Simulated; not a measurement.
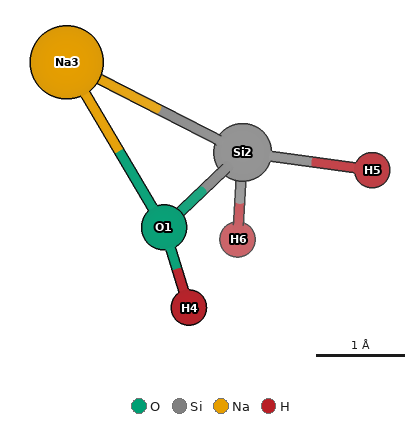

*The structure as given in the input (ball-and-stick view, seen at a tilt; atoms are numbered from 1 in the order of the input). Sticks mark near contacts.*

**Molecular dynamics, with input and output: NaSiH3O (part 1 of 3)**

NaSiH3O, computed with RKS PBE-D4/def2-SVP.

It belongs to a series of runs on one base structure; here: dynamics from the start. Figures and captions count atoms from 1; the log counts them from 0 in places.

**Log**
```
Engine: dft, x86_64-unknown-linux-gnu
Functional definition: PBE
  parameter kappa = 0.804
  parameter beta = 0.06672455060314922
  exchange = pbe_x(kappa = kappa, mu = beta*pi^2/3)
  correlation = pbe_c(beta = beta)
these checks for a lower state are left out or cut short: stability, starts, cluster_reference, orbital_swaps, neighbouring_geometries, increment
688 factors; their error is unknown
mean field evaluation 1: about -14368.7600 eV, gradient 5.6e1 eV
mean field evaluation 2: about -14283.8303 eV, gradient 1.6e2 eV
mean field evaluation 4: about -14374.6471 eV, gradient 8.6e0 eV
mean field evaluation 8: about -14375.0543 eV, gradient 2.0e-1 eV
mean field evaluation 16: about -14374.9831 eV, gradient 2.3e-5 eV
mean field -14374.98306893 eV, -528.2708840696 hartree, gradient 2.5e-6 eV, S^2 0.000000; 0 other end points of the search recorded, 0 dependent functions left out
the calculation of the forces begins
reference -14374.98311544 eV, -528.2708857788 hartree; 18, 18 occupied and 44, 44 virtual orbitals, 688 factors
md step     0: t =     0.00 fs  T =   100.0 K  F+E_penalty+E_count = -14375.07745719 eV  E_kin = 0.051704 eV  conserved = -14375.02575319 eV  (15 SCF iters)
these checks for a lower state are left out or cut short: stability, starts, cluster_reference, orbital_swaps, neighbouring_geometries, increment
688 factors; their error is unknown
mean field -14374.98217743 eV, -528.2708513078 hartree, gradient 1.3e-6 eV, S^2 0.000000; 0 other end points of the search recorded, 0 dependent functions left out
the calculation of the forces begins
reference -14374.98222394 eV, -528.2708530169 hartree; 18, 18 occupied and 44, 44 virtual orbitals, 688 factors
md step     1: t =     0.50 fs  T =    98.3 K  F+E_penalty+E_count = -14375.07654197 eV  E_kin = 0.050811 eV  conserved = -14375.02573124 eV  (20 SCF iters, 3 dispersion substeps)
[... from here on the SCF iterations and repeated set-up lines of each step are left out, up to the last step ...]
md step     2: t =     1.00 fs  T =    93.8 K  F+E_penalty+E_count = -14375.07417643 eV  E_kin = 0.048498 eV  conserved = -14375.02567893 eV  (20 SCF iters, 3 dispersion substeps)
md step     3: t =     1.50 fs  T =    88.1 K  F+E_penalty+E_count = -14375.07117365 eV  E_kin = 0.045553 eV  conserved = -14375.02562020 eV  (20 SCF iters, 3 dispersion substeps)
md step     4: t =     2.00 fs  T =    82.9 K  F+E_penalty+E_count = -14375.06845413 eV  E_kin = 0.042876 eV  conserved = -14375.02557825 eV  (20 SCF iters, 3 dispersion substeps)
md step     5: t =     2.50 fs  T =    79.5 K  F+E_penalty+E_count = -14375.06667830 eV  E_kin = 0.041111 eV  conserved = -14375.02556772 eV  (20 SCF iters, 3 dispersion substeps)
md step     6: t =     3.00 fs  T =    78.2 K  F+E_penalty+E_count = -14375.06600892 eV  E_kin = 0.040417 eV  conserved = -14375.02559208 eV  (20 SCF iters, 3 dispersion substeps)
md step     7: t =     3.50 fs  T =    78.2 K  F+E_penalty+E_count = -14375.06606206 eV  E_kin = 0.040420 eV  conserved = -14375.02564160 eV  (20 SCF iters, 3 dispersion substeps)
md step     8: t =     4.00 fs  T =    78.1 K  F+E_penalty+E_count = -14375.06606146 eV  E_kin = 0.040365 eV  conserved = -14375.02569637 eV  (20 SCF iters, 3 dispersion substeps)
md step     9: t =     4.50 fs  T =    76.2 K  F+E_penalty+E_count = -14375.06515501 eV  E_kin = 0.039423 eV  conserved = -14375.02573194 eV  (20 SCF iters, 3 dispersion substeps)
md step    10: t =     5.00 fs  T =    71.7 K  F+E_penalty+E_count = -14375.06279916 eV  E_kin = 0.037071 eV  conserved = -14375.02572863 eV  (20 SCF iters, 3 dispersion substeps)
md step    11: t =     5.50 fs  T =    64.6 K  F+E_penalty+E_count = -14375.05905942 eV  E_kin = 0.033377 eV  conserved = -14375.02568273 eV  (20 SCF iters, 3 dispersion substeps)
md step    12: t =     6.00 fs  T =    56.2 K  F+E_penalty+E_count = -14375.05465757 eV  E_kin = 0.029045 eV  conserved = -14375.02561264 eV  (20 SCF iters, 3 dispersion substeps)
md step    13: t =     6.50 fs  T =    48.6 K  F+E_penalty+E_count = -14375.05067994 eV  E_kin = 0.025127 eV  conserved = -14375.02555281 eV  (20 SCF iters, 3 dispersion substeps)
md step    14: t =     7.00 fs  T =    43.5 K  F+E_penalty+E_count = -14375.04804812 eV  E_kin = 0.022513 eV  conserved = -14375.02553489 eV  (13 SCF iters, 3 dispersion substeps)
md step    15: t =     7.50 fs  T =    41.5 K  F+E_penalty+E_count = -14375.04703876 eV  E_kin = 0.021471 eV  conserved = -14375.02556753 eV  (13 SCF iters, 3 dispersion substeps)
md step    16: t =     8.00 fs  T =    41.6 K  F+E_penalty+E_count = -14375.04715190 eV  E_kin = 0.021521 eV  conserved = -14375.02563066 eV  (20 SCF iters, 3 dispersion substeps)
md step    17: t =     8.50 fs  T =    42.0 K  F+E_penalty+E_count = -14375.04741326 eV  E_kin = 0.021724 eV  conserved = -14375.02568928 eV  (20 SCF iters, 3 dispersion substeps)
md step    18: t =     9.00 fs  T =    41.0 K  F+E_penalty+E_count = -14375.04690987 eV  E_kin = 0.021196 eV  conserved = -14375.02571379 eV  (20 SCF iters, 3 dispersion substeps)
md step    19: t =     9.50 fs  T =    37.8 K  F+E_penalty+E_count = -14375.04524159 eV  E_kin = 0.019546 eV  conserved = -14375.02569557 eV  (20 SCF iters, 3 dispersion substeps)
md step    20: t =    10.00 fs  T =    32.9 K  F+E_penalty+E_count = -14375.04266615 eV  E_kin = 0.017019 eV  conserved = -14375.02564679 eV  (20 SCF iters, 3 dispersion substeps)
md step    21: t =    10.50 fs  T =    27.7 K  F+E_penalty+E_count = -14375.03992726 eV  E_kin = 0.014337 eV  conserved = -14375.02559001 eV  (13 SCF iters, 3 dispersion substeps)
md step    22: t =    11.00 fs  T =    23.9 K  F+E_penalty+E_count = -14375.03790417 eV  E_kin = 0.012356 eV  conserved = -14375.02554824 eV  (13 SCF iters, 3 dispersion substeps)
md step    23: t =    11.50 fs  T =    22.7 K  F+E_penalty+E_count = -14375.03724863 eV  E_kin = 0.011712 eV  conserved = -14375.02553692 eV  (12 SCF iters, 3 dispersion substeps)
md step    24: t =    12.00 fs  T =    24.3 K  F+E_penalty+E_count = -14375.03813796 eV  E_kin = 0.012578 eV  conserved = -14375.02556006 eV  (13 SCF iters, 3 dispersion substeps)
md step    25: t =    12.50 fs  T =    28.2 K  F+E_penalty+E_count = -14375.04021034 eV  E_kin = 0.014601 eV  conserved = -14375.02560936 eV  (13 SCF iters, 3 dispersion substeps)
md step    26: t =    13.00 fs  T =    32.9 K  F+E_penalty+E_count = -14375.04269725 eV  E_kin = 0.017031 eV  conserved = -14375.02566619 eV  (20 SCF iters, 3 dispersion substeps)
md step    27: t =    13.50 fs  T =    36.8 K  F+E_penalty+E_count = -14375.04472031 eV  E_kin = 0.019014 eV  conserved = -14375.02570669 eV  (20 SCF iters, 3 dispersion substeps)
md step    28: t =    14.00 fs  T =    38.6 K  F+E_penalty+E_count = -14375.04566487 eV  E_kin = 0.019954 eV  conserved = -14375.02571085 eV  (20 SCF iters, 3 dispersion substeps)
md step    29: t =    14.50 fs  T =    38.3 K  F+E_penalty+E_count = -14375.04548460 eV  E_kin = 0.019811 eV  conserved = -14375.02567355 eV  (20 SCF iters, 3 dispersion substeps)
md step    30: t =    15.00 fs  T =    37.1 K  F+E_penalty+E_count = -14375.04477010 eV  E_kin = 0.019159 eV  conserved = -14375.02561135 eV  (20 SCF iters, 3 dispersion substeps)
md step    31: t =    15.50 fs  T =    36.6 K  F+E_penalty+E_count = -14375.04448655 eV  E_kin = 0.018930 eV  conserved = -14375.02555700 eV  (20 SCF iters, 3 dispersion substeps)
md step    32: t =    16.00 fs  T =    38.5 K  F+E_penalty+E_count = -14375.04546757 eV  E_kin = 0.019925 eV  conserved = -14375.02554241 eV  (13 SCF iters, 3 dispersion substeps)
md step    33: t =    16.50 fs  T =    43.2 K  F+E_penalty+E_count = -14375.04793424 eV  E_kin = 0.022356 eV  conserved = -14375.02557780 eV  (20 SCF iters, 3 dispersion substeps)
md step    34: t =    17.00 fs  T =    49.7 K  F+E_penalty+E_count = -14375.05134284 eV  E_kin = 0.025698 eV  conserved = -14375.02564475 eV  (19 SCF iters, 3 dispersion substeps)
md step    35: t =    17.50 fs  T =    56.0 K  F+E_penalty+E_count = -14375.05466366 eV  E_kin = 0.028955 eV  conserved = -14375.02570836 eV  (20 SCF iters, 3 dispersion substeps)
md step    36: t =    18.00 fs  T =    60.3 K  F+E_penalty+E_count = -14375.05691159 eV  E_kin = 0.031173 eV  conserved = -14375.02573862 eV  (20 SCF iters, 3 dispersion substeps)
md step    37: t =    18.50 fs  T =    61.7 K  F+E_penalty+E_count = -14375.05761038 eV  E_kin = 0.031885 eV  conserved = -14375.02572517 eV  (20 SCF iters, 3 dispersion substeps)
md step    38: t =    19.00 fs  T =    60.5 K  F+E_penalty+E_count = -14375.05696131 eV  E_kin = 0.031283 eV  conserved = -14375.02567844 eV  (20 SCF iters, 3 dispersion substeps)
md step    39: t =    19.50 fs  T =    58.2 K  F+E_penalty+E_count = -14375.05568952 eV  E_kin = 0.030069 eV  conserved = -14375.02562101 eV  (19 SCF iters, 3 dispersion substeps)
md step    40: t =    20.00 fs  T =    56.3 K  F+E_penalty+E_count = -14375.05469490 eV  E_kin = 0.029118 eV  conserved = -14375.02557659 eV  (20 SCF iters, 3 dispersion substeps)
md step    41: t =    20.50 fs  T =    56.3 K  F+E_penalty+E_count = -14375.05467743 eV  E_kin = 0.029116 eV  conserved = -14375.02556186 eV  (20 SCF iters, 3 dispersion substeps)
md step    42: t =    21.00 fs  T =    58.6 K  F+E_penalty+E_count = -14375.05586987 eV  E_kin = 0.030288 eV  conserved = -14375.02558223 eV  (20 SCF iters, 3 dispersion substeps)
md step    43: t =    21.50 fs  T =    62.5 K  F+E_penalty+E_count = -14375.05795108 eV  E_kin = 0.032321 eV  conserved = -14375.02563052 eV  (20 SCF iters, 3 dispersion substeps)
md step    44: t =    22.00 fs  T =    66.7 K  F+E_penalty+E_count = -14375.06016150 eV  E_kin = 0.034473 eV  conserved = -14375.02568853 eV  (20 SCF iters, 3 dispersion substeps)
md step    45: t =    22.50 fs  T =    69.4 K  F+E_penalty+E_count = -14375.06159447 eV  E_kin = 0.035863 eV  conserved = -14375.02573181 eV  (20 SCF iters, 3 dispersion substeps)
md step    46: t =    23.00 fs  T =    69.3 K  F+E_penalty+E_count = -14375.06158078 eV  E_kin = 0.035842 eV  conserved = -14375.02573864 eV  (20 SCF iters, 3 dispersion substeps)
md step    47: t =    23.50 fs  T =    66.4 K  F+E_penalty+E_count = -14375.06002198 eV  E_kin = 0.034320 eV  conserved = -14375.02570170 eV  (20 SCF iters, 3 dispersion substeps)
md step    48: t =    24.00 fs  T =    61.6 K  F+E_penalty+E_count = -14375.05749589 eV  E_kin = 0.031860 eV  conserved = -14375.02563552 eV  (20 SCF iters, 3 dispersion substeps)
md step    49: t =    24.50 fs  T =    57.0 K  F+E_penalty+E_count = -14375.05502364 eV  E_kin = 0.029451 eV  conserved = -14375.02557314 eV  (20 SCF iters, 3 dispersion substeps)
md step    50: t =    25.00 fs  T =    54.2 K  F+E_penalty+E_count = -14375.05356162 eV  E_kin = 0.028013 eV  conserved = -14375.02554861 eV  (20 SCF iters, 3 dispersion substeps)
md step    51: t =    25.50 fs  T =    54.0 K  F+E_penalty+E_count = -14375.05348587 eV  E_kin = 0.027911 eV  conserved = -14375.02557536 eV  (20 SCF iters, 3 dispersion substeps)
md step    52: t =    26.00 fs  T =    55.6 K  F+E_penalty+E_count = -14375.05438914 eV  E_kin = 0.028752 eV  conserved = -14375.02563714 eV  (20 SCF iters, 3 dispersion substeps)
md step    53: t =    26.50 fs  T =    57.3 K  F+E_penalty+E_count = -14375.05532496 eV  E_kin = 0.029626 eV  conserved = -14375.02569897 eV  (20 SCF iters, 3 dispersion substeps)
md step    54: t =    27.00 fs  T =    57.3 K  F+E_penalty+E_count = -14375.05533716 eV  E_kin = 0.029608 eV  conserved = -14375.02572910 eV  (20 SCF iters, 3 dispersion substeps)
md step    55: t =    27.50 fs  T =    54.6 K  F+E_penalty+E_count = -14375.05394872 eV  E_kin = 0.028233 eV  conserved = -14375.02571533 eV  (20 SCF iters, 3 dispersion substeps)
md step    56: t =    28.00 fs  T =    49.7 K  F+E_penalty+E_count = -14375.05135870 eV  E_kin = 0.025691 eV  conserved = -14375.02566745 eV  (20 SCF iters, 3 dispersion substeps)
md step    57: t =    28.50 fs  T =    43.9 K  F+E_penalty+E_count = -14375.04830172 eV  E_kin = 0.022694 eV  conserved = -14375.02560807 eV  (20 SCF iters, 3 dispersion substeps)
md step    58: t =    29.00 fs  T =    38.9 K  F+E_penalty+E_count = -14375.04569702 eV  E_kin = 0.020135 eV  conserved = -14375.02556222 eV  (13 SCF iters, 3 dispersion substeps)
md step    59: t =    29.50 fs  T =    36.2 K  F+E_penalty+E_count = -14375.04426068 eV  E_kin = 0.018714 eV  conserved = -14375.02554715 eV  (13 SCF iters, 3 dispersion substeps)
md step    60: t =    30.00 fs  T =    36.1 K  F+E_penalty+E_count = -14375.04422884 eV  E_kin = 0.018661 eV  conserved = -14375.02556834 eV  (13 SCF iters, 3 dispersion substeps)
md step    61: t =    30.50 fs  T =    38.0 K  F+E_penalty+E_count = -14375.04526987 eV  E_kin = 0.019652 eV  conserved = -14375.02561802 eV  (13 SCF iters, 3 dispersion substeps)
md step    62: t =    31.00 fs  T =    40.5 K  F+E_penalty+E_count = -14375.04660958 eV  E_kin = 0.020933 eV  conserved = -14375.02567689 eV  (20 SCF iters, 3 dispersion substeps)
md step    63: t =    31.50 fs  T =    41.8 K  F+E_penalty+E_count = -14375.04733932 eV  E_kin = 0.021620 eV  conserved = -14375.02571948 eV  (20 SCF iters, 3 dispersion substeps)
md step    64: t =    32.00 fs  T =    40.8 K  F+E_penalty+E_count = -14375.04681496 eV  E_kin = 0.021091 eV  conserved = -14375.02572399 eV  (20 SCF iters, 3 dispersion substeps)
md step    65: t =    32.50 fs  T =    37.3 K  F+E_penalty+E_count = -14375.04498999 eV  E_kin = 0.019306 eV  conserved = -14375.02568411 eV  (20 SCF iters, 3 dispersion substeps)
md step    66: t =    33.00 fs  T =    32.7 K  F+E_penalty+E_count = -14375.04250061 eV  E_kin = 0.016884 eV  conserved = -14375.02561700 eV  (20 SCF iters, 3 dispersion substeps)
md step    67: t =    33.50 fs  T =    28.7 K  F+E_penalty+E_count = -14375.04039437 eV  E_kin = 0.014837 eV  conserved = -14375.02555722 eV  (13 SCF iters, 3 dispersion substeps)
md step    68: t =    34.00 fs  T =    27.2 K  F+E_penalty+E_count = -14375.03959255 eV  E_kin = 0.014053 eV  conserved = -14375.02553907 eV  (13 SCF iters, 3 dispersion substeps)
md step    69: t =    34.50 fs  T =    28.6 K  F+E_penalty+E_count = -14375.04037338 eV  E_kin = 0.014800 eV  conserved = -14375.02557362 eV  (13 SCF iters, 3 dispersion substeps)
md step    70: t =    35.00 fs  T =    32.0 K  F+E_penalty+E_count = -14375.04220602 eV  E_kin = 0.016565 eV  conserved = -14375.02564128 eV  (20 SCF iters, 3 dispersion substeps)
md step    71: t =    35.50 fs  T =    35.5 K  F+E_penalty+E_count = -14375.04404660 eV  E_kin = 0.018342 eV  conserved = -14375.02570502 eV  (20 SCF iters, 3 dispersion substeps)
md step    72: t =    36.00 fs  T =    37.1 K  F+E_penalty+E_count = -14375.04490178 eV  E_kin = 0.019168 eV  conserved = -14375.02573336 eV  (20 SCF iters, 3 dispersion substeps)
md step    73: t =    36.50 fs  T =    36.0 K  F+E_penalty+E_count = -14375.04431627 eV  E_kin = 0.018600 eV  conserved = -14375.02571611 eV  (20 SCF iters, 3 dispersion substeps)
md step    74: t =    37.00 fs  T =    32.6 K  F+E_penalty+E_count = -14375.04254055 eV  E_kin = 0.016876 eV  conserved = -14375.02566498 eV  (20 SCF iters, 3 dispersion substeps)
md step    75: t =    37.50 fs  T =    28.5 K  F+E_penalty+E_count = -14375.04035719 eV  E_kin = 0.014753 eV  conserved = -14375.02560469 eV  (20 SCF iters, 3 dispersion substeps)
md step    76: t =    38.00 fs  T =    25.4 K  F+E_penalty+E_count = -14375.03870460 eV  E_kin = 0.013145 eV  conserved = -14375.02555985 eV  (20 SCF iters, 3 dispersion substeps)
md step    77: t =    38.50 fs  T =    24.6 K  F+E_penalty+E_count = -14375.03828627 eV  E_kin = 0.012739 eV  conserved = -14375.02554710 eV  (13 SCF iters, 3 dispersion substeps)
md step    78: t =    39.00 fs  T =    26.6 K  F+E_penalty+E_count = -14375.03930303 eV  E_kin = 0.013732 eV  conserved = -14375.02557078 eV  (13 SCF iters, 3 dispersion substeps)
md step    79: t =    39.50 fs  T =    30.5 K  F+E_penalty+E_count = -14375.04138280 eV  E_kin = 0.015761 eV  conserved = -14375.02562197 eV  (20 SCF iters, 3 dispersion substeps)
md step    80: t =    40.00 fs  T =    34.9 K  F+E_penalty+E_count = -14375.04372346 eV  E_kin = 0.018043 eV  conserved = -14375.02568036 eV  (20 SCF iters, 3 dispersion substeps)
md step    81: t =    40.50 fs  T =    38.1 K  F+E_penalty+E_count = -14375.04541312 eV  E_kin = 0.019692 eV  conserved = -14375.02572096 eV  (20 SCF iters, 3 dispersion substeps)
md step    82: t =    41.00 fs  T =    38.9 K  F+E_penalty+E_count = -14375.04582757 eV  E_kin = 0.020105 eV  conserved = -14375.02572278 eV  (20 SCF iters, 3 dispersion substeps)
md step    83: t =    41.50 fs  T =    37.3 K  F+E_penalty+E_count = -14375.04495039 eV  E_kin = 0.019270 eV  conserved = -14375.02568086 eV  (20 SCF iters, 3 dispersion substeps)
md step    84: t =    42.00 fs  T =    34.5 K  F+E_penalty+E_count = -14375.04343720 eV  E_kin = 0.017824 eV  conserved = -14375.02561361 eV  (20 SCF iters, 3 dispersion substeps)
md step    85: t =    42.50 fs  T =    32.4 K  F+E_penalty+E_count = -14375.04232779 eV  E_kin = 0.016772 eV  conserved = -14375.02555561 eV  (20 SCF iters, 3 dispersion substeps)
md step    86: t =    43.00 fs  T =    32.8 K  F+E_penalty+E_count = -14375.04251090 eV  E_kin = 0.016971 eV  conserved = -14375.02553965 eV  (20 SCF iters, 3 dispersion substeps)
md step    87: t =    43.50 fs  T =    36.1 K  F+E_penalty+E_count = -14375.04423036 eV  E_kin = 0.018655 eV  conserved = -14375.02557486 eV  (20 SCF iters, 3 dispersion substeps)
md step    88: t =    44.00 fs  T =    41.2 K  F+E_penalty+E_count = -14375.04694735 eV  E_kin = 0.021307 eV  conserved = -14375.02564076 eV  (20 SCF iters, 3 dispersion substeps)
md step    89: t =    44.50 fs  T =    46.3 K  F+E_penalty+E_count = -14375.04964826 eV  E_kin = 0.023947 eV  conserved = -14375.02570119 eV  (20 SCF iters, 3 dispersion substeps)
md step    90: t =    45.00 fs  T =    49.6 K  F+E_penalty+E_count = -14375.05139360 eV  E_kin = 0.025667 eV  conserved = -14375.02572660 eV  (20 SCF iters, 3 dispersion substeps)
md step    91: t =    45.50 fs  T =    50.4 K  F+E_penalty+E_count = -14375.05177498 eV  E_kin = 0.026066 eV  conserved = -14375.02570852 eV  (20 SCF iters, 3 dispersion substeps)
md step    92: t =    46.00 fs  T =    49.1 K  F+E_penalty+E_count = -14375.05105620 eV  E_kin = 0.025397 eV  conserved = -14375.02565948 eV  (20 SCF iters, 3 dispersion substeps)
md step    93: t =    46.50 fs  T =    47.2 K  F+E_penalty+E_count = -14375.04998922 eV  E_kin = 0.024386 eV  conserved = -14375.02560318 eV  (20 SCF iters, 3 dispersion substeps)
md step    94: t =    47.00 fs  T =    46.2 K  F+E_penalty+E_count = -14375.04944817 eV  E_kin = 0.023885 eV  conserved = -14375.02556321 eV  (20 SCF iters, 3 dispersion substeps)
md step    95: t =    47.50 fs  T =    47.4 K  F+E_penalty+E_count = -14375.05005763 eV  E_kin = 0.024503 eV  conserved = -14375.02555498 eV  (13 SCF iters, 3 dispersion substeps)
md step    96: t =    48.00 fs  T =    51.0 K  F+E_penalty+E_count = -14375.05194602 eV  E_kin = 0.026364 eV  conserved = -14375.02558191 eV  (13 SCF iters, 3 dispersion substeps)
md step    97: t =    48.50 fs  T =    56.2 K  F+E_penalty+E_count = -14375.05469092 eV  E_kin = 0.029056 eV  conserved = -14375.02563470 eV  (20 SCF iters, 3 dispersion substeps)
md step    98: t =    49.00 fs  T =    61.5 K  F+E_penalty+E_count = -14375.05746850 eV  E_kin = 0.031775 eV  conserved = -14375.02569354 eV  (20 SCF iters, 3 dispersion substeps)
md step    99: t =    49.50 fs  T =    65.1 K  F+E_penalty+E_count = -14375.05936935 eV  E_kin = 0.033636 eV  conserved = -14375.02573368 eV  (20 SCF iters, 3 dispersion substeps)
md step   100: t =    50.00 fs  T =    65.9 K  F+E_penalty+E_count = -14375.05978635 eV  E_kin = 0.034051 eV  conserved = -14375.02573528 eV  (20 SCF iters, 3 dispersion substeps)
md step   101: t =    50.50 fs  T =    63.9 K  F+E_penalty+E_count = -14375.05871975 eV  E_kin = 0.033026 eV  conserved = -14375.02569365 eV  (20 SCF iters, 3 dispersion substeps)
md step   102: t =    51.00 fs  T =    60.4 K  F+E_penalty+E_count = -14375.05683218 eV  E_kin = 0.031205 eV  conserved = -14375.02562707 eV  (20 SCF iters, 3 dispersion substeps)
```

The PBE-D4/def2-SVP dynamics run behind this (6 atoms in its input) needed 3.4 min on one thread of AMD EPYC 7B13 (Zen 3), with a peak memory of 0.11 GiB. Command: `dft run input.yaml --threads 1 --pin off --max-ram 2048MiB --backend cpu --events-out ev --progress --plain --runs-dir out`. The host was shared, so the time is rough. The program was a development build.
